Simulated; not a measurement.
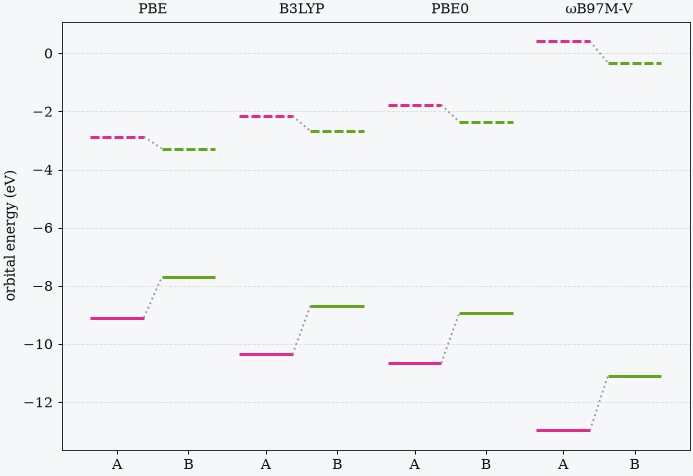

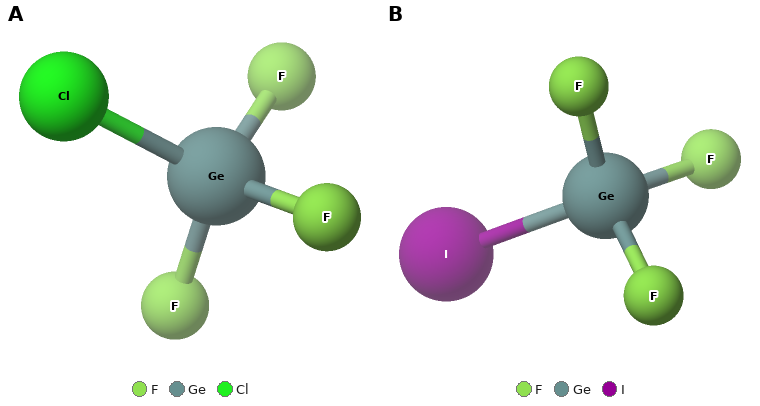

One change: A, GeClF₃ (SMILES [F][Ge]([F])([F])[Cl]), becomes B, GeIF₃ (SMILES [F][Ge]([F])([F])[I]). Cl on Ge is replaced by I. HOMO (solid) and LUMO (dashed) computed in def2-TZVPP at PBE0-D4/def2-TZVP geometries, both minima by their frequencies, gas phase. Empty levels above zero depend strongly on the basis.

Question: What does the change do to HOMO and LUMO?

Answer: PBE: the HOMO rises by 1.38 eV, the LUMO falls by 0.41 eV, and the separation goes from 6.23 to 4.43 eV. B3LYP: the HOMO rises by 1.67 eV, the LUMO falls by 0.52 eV, and the separation goes from 8.20 to 6.01 eV. PBE0: the HOMO rises by 1.71 eV, the LUMO falls by 0.58 eV, and the separation goes from 8.89 to 6.59 eV. ωB97M-V: the HOMO rises by 1.87 eV, the LUMO falls by 0.74 eV, and the separation goes from 13.39 to 10.78 eV.

Question: Do the functionals agree on the effect?

Answer: They agree on the direction for both levels; the HOMO shift lies between 1.38 and 1.87 eV and the LUMO shift between −0.74 and −0.41 eV, while the separations themselves differ by up to 7.2 eV between functionals.

Known limits of this run: core potentials past krypton; spin-orbit coupling is left out, and with I it can shift these values.
